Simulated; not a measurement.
# AlFH5NO2: reaction (ligand exchange), part 2 of 4

Aim: the minimum-energy path and barrier of the reaction (ligand exchange). The ends are relaxed first, then joined by a nudged elastic band. Meant to form: Al1–F9, H10–N2; to break: Al1–N2, H10–F9. The start is a guess near the saddle point, from which both ends are pulled out.

RKS CAM-B3LYP/def2-SVP.

## (6) Pulling towards end B

Springs on the bonds that form and break draw the guess towards this end; the thresholds are loose.

Input file input.yaml:

```yaml
crystal:
  periodic: [false, false, false]
  atoms:
    - { symbol: Al, position_ang: [0.0, 0.0, 0.0] }
    - { symbol: "N", position_ang: [0.0, 0.0, 2.27] }
    - { symbol: H, position_ang: [-0.877, -0.2713, 2.8] }
    - { symbol: H, position_ang: [0.877, 0.2713, 2.8] }
    - { symbol: O, position_ang: [1.5415, 0.0, -0.89] }
    - { symbol: H, position_ang: [1.8414, -0.9519, -1.0449] }
    - { symbol: O, position_ang: [-1.5415, 0.0, -0.89] }
    - { symbol: H, position_ang: [-2.0512, -0.8467, -0.6815] }
    - { symbol: F, position_ang: [-0.2489, 1.872, 0.6275] }
    - { symbol: H, position_ang: [-0.1681, 1.2645, 1.7547] }
basis:
  gaussian: { orbitals: def2-SVP }
hamiltonian:
  xc: cam_b3lyp
relax:
  f_tol: 0.15
  max_steps: 25
  restrain:
    - { distance: [0, 8], at: 1.69, k: 30.0 }
    - { distance: [9, 1], at: 1.06, k: 30.0 }
    - { distance: [0, 1], at: 3.12, k: 30.0 }
    - { distance: [9, 8], at: 2.12, k: 30.0 }
```

Started as:

```sh
dft run input.yaml --threads 4 --pin off --max-ram 5120MiB --backend cpu --events-out ev --progress --plain --runs-dir out
```

The log of the run:

```text
Warning: RAYON_NUM_THREADS=4 ignored (pool sized by the plan → 4); use --threads N
The last accepted step is kept in <dir> (removed where the run ends without a failure and the disk answers)
Engine: dft, aarch64-unknown-linux-gnu
Functional definition: CAM-B3LYP
  parameter alpha = 0.19
  parameter beta = 0.46
  parameter omega = 0.33/bohr
  parameter ac = 0.81
  exchange = (1 - alpha - beta)*b88_x + beta*b88_x_sr(omega) + alpha*exact_x + beta*exact_x_lr(omega)
  correlation = (1 - ac)*vwn5_c + ac*lyp_c
1016 factors; integrals over basis functions are off by at most 3.7e-4 eV
316 factors; integrals over basis functions are off by at most 1.0e-6 eV
mean field evaluation 1: about -14959.6010 eV, gradient 8.1e1 eV
mean field evaluation 2: about -14949.7402 eV, gradient 1.1e2 eV
mean field evaluation 4: about -14971.4712 eV, gradient 3.8e0 eV
mean field evaluation 8: about -14971.5108 eV, gradient 3.2e-1 eV
mean field evaluation 16: about -14971.5110 eV, gradient 3.5e-5 eV
mean field -14971.51100656 eV, -550.1928814366 hartree, gradient 3.5e-5 eV, S^2 0.000000; 0 other end points of the search recorded, 0 dependent functions left out
the calculation of the forces begins
reference -14971.51113536 eV, -550.1928861699 hartree; 25, 25 occupied and 74, 74 virtual orbitals, 1016 factors
relax step   1: F+E_penalty+E_count = -14971.51100656 eV  Δ(F+E_penalty+E_count) = +0.000e0 eV  max|allowed force component| = 3.691e0 eV/Å  E_restraint = 24.19096553 eV  max|allowed force component, restraints' pulls added| = 2.552e1 eV/Å  Δτ_max = 0.0000 Å  (27 SCF iters, accepted)
  distance Al 0 - F 8 = 1.9900 Å
  distance H 9 - N 1 = 1.3758 Å
  distance Al 0 - N 1 = 2.2700 Å
  distance H 9 - F 8 = 1.2830 Å
these checks for a lower state are left out or cut short: starts, cluster_reference, orbital_swaps, neighbouring_geometries, increment
1016 factors; integrals over basis functions are off by at most 4.7e-4 eV
316 factors; integrals over basis functions are off by at most 1.0e-6 eV
mean field -14972.10595216 eV, -550.2147452838 hartree, gradient 4.9e-6 eV, S^2 0.000000; 0 other end points of the search recorded, 0 dependent functions left out
the calculation of the forces begins
reference -14972.10607861 eV, -550.2147499308 hartree; 25, 25 occupied and 74, 74 virtual orbitals, 1016 factors
relax step   2: F+E_penalty+E_count = -14972.10595216 eV  Δ(F+E_penalty+E_count) = -5.949e-1 eV  max|allowed force component| = 4.768e0 eV/Å  E_restraint = 9.75218136 eV  max|allowed force component, restraints' pulls added| = 1.740e1 eV/Å  Δτ_max = 0.1948 Å  (34 SCF iters, accepted)
  distance Al 0 - F 8 = 1.8811 Å
  distance H 9 - N 1 = 1.2030 Å
  distance Al 0 - N 1 = 2.5657 Å
  distance H 9 - F 8 = 1.5852 Å
these checks for a lower state are left out or cut short: starts, cluster_reference, orbital_swaps, neighbouring_geometries, increment
1016 factors; integrals over basis functions are off by at most 6.6e-4 eV
316 factors; integrals over basis functions are off by at most 1.0e-6 eV
mean field evaluation 32: about -14972.7574 eV, gradient 1.2e-5 eV
mean field -14972.75739712 eV, -550.2386854448 hartree, gradient 1.2e-5 eV, S^2 0.000000; 0 other end points of the search recorded, 0 dependent functions left out
the calculation of the forces begins
reference -14972.75752210 eV, -550.2386900375 hartree; 25, 25 occupied and 74, 74 virtual orbitals, 1016 factors
relax step   3: F+E_penalty+E_count = -14972.75739712 eV  Δ(F+E_penalty+E_count) = -6.514e-1 eV  max|allowed force component| = 3.727e0 eV/Å  E_restraint = 2.19391835 eV  max|allowed force component, restraints' pulls added| = 7.532e0 eV/Å  Δτ_max = 0.1948 Å  (31 SCF iters, accepted)
  distance Al 0 - F 8 = 1.7564 Å
  distance H 9 - N 1 = 1.0352 Å
  distance Al 0 - N 1 = 2.8054 Å
  distance H 9 - F 8 = 1.9144 Å
these checks for a lower state are left out or cut short: starts, cluster_reference, orbital_swaps, neighbouring_geometries, increment
1016 factors; integrals over basis functions are off by at most 6.8e-4 eV
316 factors; integrals over basis functions are off by at most 1.1e-6 eV
mean field -14972.98727461 eV, -550.2471332867 hartree, gradient 1.5e-5 eV, S^2 0.000000; 0 other end points of the search recorded, 0 dependent functions left out
the calculation of the forces begins
reference -14972.98740175 eV, -550.2471379590 hartree; 25, 25 occupied and 74, 74 virtual orbitals, 1016 factors
relax step   4: F+E_penalty+E_count = -14972.98727461 eV  Δ(F+E_penalty+E_count) = -2.299e-1 eV  max|allowed force component| = 2.699e0 eV/Å  E_restraint = 0.14749925 eV  max|allowed force component, restraints' pulls added| = 2.105e0 eV/Å  Δτ_max = 0.1947 Å  (29 SCF iters, accepted)
  distance Al 0 - F 8 = 1.6761 Å
  distance H 9 - N 1 = 1.0288 Å
  distance Al 0 - N 1 = 3.0290 Å
  distance H 9 - F 8 = 2.1005 Å
these checks for a lower state are left out or cut short: starts, cluster_reference, orbital_swaps, neighbouring_geometries, increment
1016 factors; integrals over basis functions are off by at most 7.4e-4 eV
316 factors; integrals over basis functions are off by at most 1.1e-6 eV
mean field -14973.15020188 eV, -550.2531207533 hartree, gradient 1.6e-5 eV, S^2 0.000000; 0 other end points of the search recorded, 0 dependent functions left out
the calculation of the forces begins
reference -14973.15033121 eV, -550.2531255063 hartree; 25, 25 occupied and 74, 74 virtual orbitals, 1016 factors
relax step   5: F+E_penalty+E_count = -14973.15020188 eV  Δ(F+E_penalty+E_count) = -1.629e-1 eV  max|allowed force component| = 2.224e0 eV/Å  E_restraint = 0.06581994 eV  max|allowed force component, restraints' pulls added| = 1.039e0 eV/Å  Δτ_max = 0.2000 Å  (28 SCF iters, accepted)
  distance Al 0 - F 8 = 1.6819 Å
  distance H 9 - N 1 = 1.0350 Å
  distance Al 0 - N 1 = 3.0592 Å
  distance H 9 - F 8 = 2.1176 Å
these checks for a lower state are left out or cut short: starts, cluster_reference, orbital_swaps, neighbouring_geometries, increment
1016 factors; integrals over basis functions are off by at most 7.4e-4 eV
316 factors; integrals over basis functions are off by at most 1.2e-6 eV
mean field -14973.33143905 eV, -550.2597810965 hartree, gradient 2.0e-5 eV, S^2 0.000000; 0 other end points of the search recorded, 0 dependent functions left out
the calculation of the forces begins
reference -14973.33156999 eV, -550.2597859086 hartree; 25, 25 occupied and 74, 74 virtual orbitals, 1016 factors
relax step   6: F+E_penalty+E_count = -14973.33143905 eV  Δ(F+E_penalty+E_count) = -1.812e-1 eV  max|allowed force component| = 1.392e0 eV/Å  E_restraint = 0.01777180 eV  max|allowed force component, restraints' pulls added| = 1.087e0 eV/Å  Δτ_max = 0.1949 Å  (28 SCF iters, accepted)
  distance Al 0 - F 8 = 1.6896 Å
  distance H 9 - N 1 = 1.0605 Å
  distance Al 0 - N 1 = 3.1036 Å
  distance H 9 - F 8 = 2.1503 Å
these checks for a lower state are left out or cut short: starts, cluster_reference, orbital_swaps, neighbouring_geometries, increment
1016 factors; integrals over basis functions are off by at most 7.9e-4 eV
316 factors; integrals over basis functions are off by at most 1.2e-6 eV
mean field -14973.43045383 eV, -550.2634198225 hartree, gradient 2.5e-5 eV, S^2 0.000000; 0 other end points of the search recorded, 0 dependent functions left out
the calculation of the forces begins
reference -14973.43058490 eV, -550.2634246394 hartree; 25, 25 occupied and 74, 74 virtual orbitals, 1016 factors
relax step   7: F+E_penalty+E_count = -14973.43045383 eV  Δ(F+E_penalty+E_count) = -9.901e-2 eV  max|allowed force component| = 8.781e-1 eV/Å  E_restraint = 0.01848945 eV  max|allowed force component, restraints' pulls added| = 1.563e-1 eV/Å  Δτ_max = 0.2000 Å  (28 SCF iters, accepted)
  distance Al 0 - F 8 = 1.6758 Å
  distance H 9 - N 1 = 1.0404 Å
  distance Al 0 - N 1 = 3.0949 Å
  distance H 9 - F 8 = 2.1243 Å
these checks for a lower state are left out or cut short: starts, cluster_reference, orbital_swaps, neighbouring_geometries, increment
1016 factors; integrals over basis functions are off by at most 8.4e-4 eV
316 factors; integrals over basis functions are off by at most 1.1e-6 eV
mean field evaluation 64: about -14973.4362 eV, gradient 1.1e-3 eV
mean field -14973.43622771 eV, -550.2636320087 hartree, gradient 1.4e-5 eV, S^2 0.000000; 0 other end points of the search recorded, 0 dependent functions left out
the calculation of the forces begins
reference -14973.43635911 eV, -550.2636368375 hartree; 25, 25 occupied and 74, 74 virtual orbitals, 1016 factors
relax step   8: F+E_penalty+E_count = -14973.43622771 eV  Δ(F+E_penalty+E_count) = -5.774e-3 eV  max|allowed force component| = 8.599e-1 eV/Å  E_restraint = 0.01691714 eV  max|allowed force component, restraints' pulls added| = 2.043e-1 eV/Å  Δτ_max = 0.2000 Å  (28 SCF iters, accepted)
  distance Al 0 - F 8 = 1.6778 Å
  distance H 9 - N 1 = 1.0384 Å
  distance Al 0 - N 1 = 3.0980 Å
  distance H 9 - F 8 = 2.1255 Å
these checks for a lower state are left out or cut short: starts, cluster_reference, orbital_swaps, neighbouring_geometries, increment
1016 factors; integrals over basis functions are off by at most 8.3e-4 eV
316 factors; integrals over basis functions are off by at most 1.1e-6 eV
mean field -14973.41790487 eV, -550.2629586568 hartree, gradient 1.4e-5 eV, S^2 0.000000; 0 other end points of the search recorded, 0 dependent functions left out
the calculation of the forces begins
reference -14973.41803671 eV, -550.2629635019 hartree; 25, 25 occupied and 74, 74 virtual orbitals, 1016 factors
relax step   9: F+E_penalty+E_count = -14973.41790487 eV  Δ(F+E_penalty+E_count) = +1.832e-2 eV  max|allowed force component| = 8.328e-1 eV/Å  E_restraint = 0.01345391 eV  max|allowed force component, restraints' pulls added| = 7.885e-1 eV/Å  Δτ_max = 0.1955 Å  (28 SCF iters, rejected (line search))
  distance Al 0 - F 8 = 1.6783 Å
  distance H 9 - N 1 = 1.0420 Å
  distance Al 0 - N 1 = 3.0998 Å
  distance H 9 - F 8 = 2.1252 Å
these checks for a lower state are left out or cut short: starts, cluster_reference, orbital_swaps, neighbouring_geometries, increment
1016 factors; integrals over basis functions are off by at most 8.2e-4 eV
316 factors; integrals over basis functions are off by at most 1.2e-6 eV
mean field -14973.44748886 eV, -550.2640458485 hartree, gradient 1.0e-5 eV, S^2 0.000000; 0 other end points of the search recorded, 0 dependent functions left out
the calculation of the forces begins
reference -14973.44762034 eV, -550.2640506802 hartree; 25, 25 occupied and 74, 74 virtual orbitals, 1016 factors
relax step  10: F+E_penalty+E_count = -14973.44748886 eV  Δ(F+E_penalty+E_count) = -1.126e-2 eV  max|allowed force component| = 8.622e-1 eV/Å  E_restraint = 0.01685588 eV  max|allowed force component, restraints' pulls added| = 9.108e-2 eV/Å  Δτ_max = 0.0977 Å  (29 SCF iters, accepted)
  distance Al 0 - F 8 = 1.6774 Å
  distance H 9 - N 1 = 1.0387 Å
  distance Al 0 - N 1 = 3.0978 Å
  distance H 9 - F 8 = 2.1242 Å
1016 factors; integrals over basis functions are off by at most 8.2e-4 eV
316 factors; integrals over basis functions are off by at most 1.2e-6 eV
mean field evaluation 96: about -14973.4475 eV, gradient 9.9e-4 eV
mean field -14973.44748886 eV, -550.2640458485 hartree, gradient 1.0e-5 eV, S^2 0.000000; 1 other end points of the search recorded, 0 dependent functions left out
the calculation of the forces begins
reference -14973.44762034 eV, -550.2640506802 hartree; 25, 25 occupied and 74, 74 virtual orbitals, 1016 factors
Total energy: -14973.44762034 eV, -550.2640506802 hartree
Atom 0 at    -0.073446     0.415980    -0.466541 Å, force     0.014205     0.278993     0.862231 eV/Å
Atom 1 at    -0.064509     0.165142     2.621040 Å, force     0.017064     0.666269    -0.785226 eV/Å
Atom 2 at    -0.835623     0.011601     3.270437 Å, force     0.064219     0.006376    -0.055574 eV/Å
Atom 3 at     0.811598     0.042410     3.129238 Å, force    -0.091085    -0.001634    -0.018471 eV/Å
Atom 4 at     1.460529    -0.139195    -0.894415 Å, force    -0.028556    -0.026365    -0.022596 eV/Å
Atom 5 at     1.674787    -0.909259    -1.422943 Å, force     0.016424     0.011371     0.011259 eV/Å
Atom 6 at    -1.560025    -0.201983    -0.956798 Å, force    -0.043774    -0.082643     0.017723 eV/Å
Atom 7 at    -1.834311    -1.100341    -1.148081 Å, force     0.038228     0.089040    -0.014967 eV/Å
Atom 8 at    -0.102481     1.901006     0.312928 Å, force    -0.004931    -0.284580    -0.299373 eV/Å
Atom 9 at    -0.103318     1.152540     2.300935 Å, force     0.018206    -0.656826     0.304994 eV/Å
Dipole moment:    -0.008792    -0.614355     0.152269 e Å
```

Run time: 25 s. Hardware: 4 threads of Arm Neoverse N1, shared host; peak memory 0.24 GiB.

Relaxation path:

```csv
step,energy from step 1 (eV),largest force component (eV/Å)
1,0.0000,3.6910
2,-0.5949,4.7680
3,-1.2464,3.7271
4,-1.4763,2.6992
5,-1.6392,2.2240
6,-1.8204,1.3917
7,-1.9194,0.8781
8,-1.9252,0.8599
9x,-1.9069,0.8328
10,-1.9365,0.8622
```

Step 1 is the start. 1 step was tried and not accepted (9; marked x where the table lists them). Energies and forces in the table leave out the springs, which the log lists apart; the run stops on the force with the springs' pull added.

After: Bond lengths: N2–H3 1.020 Å, N2–H4 1.020 Å, Al1–O5 1.687 Å, O5–H6 0.958 Å, Al1–O7 1.683 Å, O7–H8 0.959 Å, Al1–F9 1.677 Å, N2–H10 1.039 Å. Angles: H3–N2–H4 108.3°, H3–N2–H10 108.1°, H4–N2–H10 107.5°, Al1–O5–H6 127.4°, O5–Al1–O7 127.5°, O5–Al1–F9 115.2°, O7–Al1–F9 116.4°, Al1–O7–H8 130.9°.

Pairs that crossed the distance rule for bonds on the way: came closer N2–H10; moved apart Al1–N2.

## (7) End point B

It starts where the restrained run ended.

Input file input.yaml:

```yaml
crystal:
  periodic: [false, false, false]
  atoms:
    - { symbol: Al, position_ang: [-0.073446, 0.41598, -0.466541] }
    - { symbol: "N", position_ang: [-0.064509, 0.165142, 2.62104] }
    - { symbol: H, position_ang: [-0.835623, 0.011601, 3.270437] }
    - { symbol: H, position_ang: [0.811598, 0.04241, 3.129238] }
    - { symbol: O, position_ang: [1.460529, -0.139195, -0.894415] }
    - { symbol: H, position_ang: [1.674787, -0.909259, -1.422943] }
    - { symbol: O, position_ang: [-1.560025, -0.201983, -0.956798] }
    - { symbol: H, position_ang: [-1.834311, -1.100341, -1.148081] }
    - { symbol: F, position_ang: [-0.102481, 1.901006, 0.312928] }
    - { symbol: H, position_ang: [-0.103318, 1.15254, 2.300935] }
basis:
  gaussian: { orbitals: def2-SVP }
hamiltonian:
  xc: cam_b3lyp
relax:
  f_tol: 0.03
  max_steps: 50
```

Started as:

```sh
dft run input.yaml --threads 4 --pin off --max-ram 5120MiB --backend cpu --events-out ev --progress --plain --runs-dir out
```

The log of the run, cut to the lines that bear on the results:

```text
Warning: RAYON_NUM_THREADS=4 ignored (pool sized by the plan → 4); use --threads N
[...]
[... 1 set-up line as earlier in the session ...]
[...]
1012 factors; integrals over basis functions are off by at most 4.9e-4 eV
316 factors; integrals over basis functions are off by at most 1.2e-6 eV
[...]
mean field -14973.44749210 eV, -550.2640459673 hartree, gradient 1.2e-5 eV, S^2 0.000000; 0 other end points of the search recorded, 0 dependent functions left out
[...]
Atom 5 at     1.957011    -0.355501    -1.011796 Å, force    -0.002016     0.003454     0.002904 eV/Å
Atom 6 at    -1.585470    -0.501057    -0.093538 Å, force     0.007992     0.002300    -0.003254 eV/Å
Atom 7 at    -2.053983    -0.663993    -0.913108 Å, force    -0.005256    -0.001140    -0.000675 eV/Å
Atom 8 at    -0.107793     1.969421    -0.285233 Å, force     0.005319    -0.024202     0.007222 eV/Å
Atom 9 at    -0.036360     1.211783     2.462894 Å, force    -0.001484     0.003981     0.002201 eV/Å
Dipole moment:     0.060435    -0.161044     0.670102 e Å
```

Run time: 39 s. Hardware: 4 threads of Arm Neoverse N1, shared host; peak memory 0.23 GiB.

Step by step:

```csv
step,energy from step 1 (eV),largest force component (eV/Å)
1,0.0000,0.8622
2,-0.2285,0.6683
3,-0.5140,0.9411
4,-0.8424,0.8250
5,-1.0238,0.7719
6,-1.0669,0.8883
7x,-1.0249,1.7979
8,-1.0753,1.7190
9,-1.1743,0.2669
10,-1.1870,0.1396
11x,-1.1779,1.3027
12,-1.1981,0.1696
13,-1.2139,0.1804
14,-1.2291,0.1781
15,-1.2384,0.0364
16,-1.2392,0.0242
```

Step 1 is the start. 2 steps were tried and not accepted (7, 11; marked x where the table lists them).

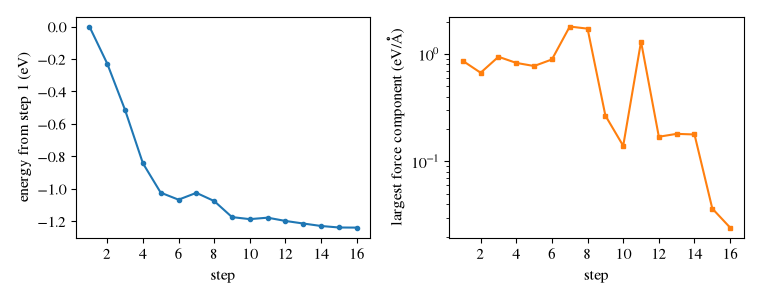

How energy and force went from step to step.

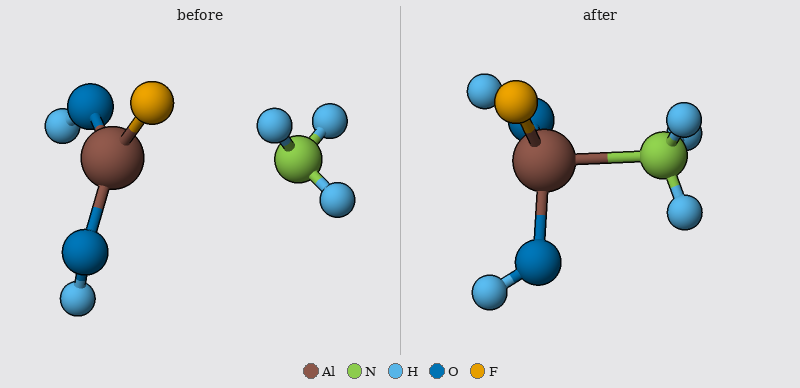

The structure before (left) and after (right), drawn at the same scale.

After: Bond lengths: Al1–N2 1.994 Å, N2–H3 1.022 Å, N2–H4 1.022 Å, Al1–O5 1.717 Å, O5–H6 0.958 Å, Al1–O7 1.717 Å, O7–H8 0.958 Å, Al1–F9 1.681 Å, N2–H10 1.021 Å. Angles: Al1–N2–H3 107.8°, Al1–N2–H4 108.7°, Al1–N2–H10 112.5°, H3–N2–H4 109.5°, H3–N2–H10 109.2°, H4–N2–H10 109.1°, N2–Al1–O5 98.2°, N2–Al1–O7 95.6°, N2–Al1–F9 103.1°, O5–Al1–O7 121.2°, O5–Al1–F9 115.6°, O7–Al1–F9 116.2°, Al1–O5–H6 125.7°, Al1–O7–H8 125.7°.

Pairs that crossed the distance rule for bonds on the way: came closer Al1–N2.

(Continued in part 3 of 4.)
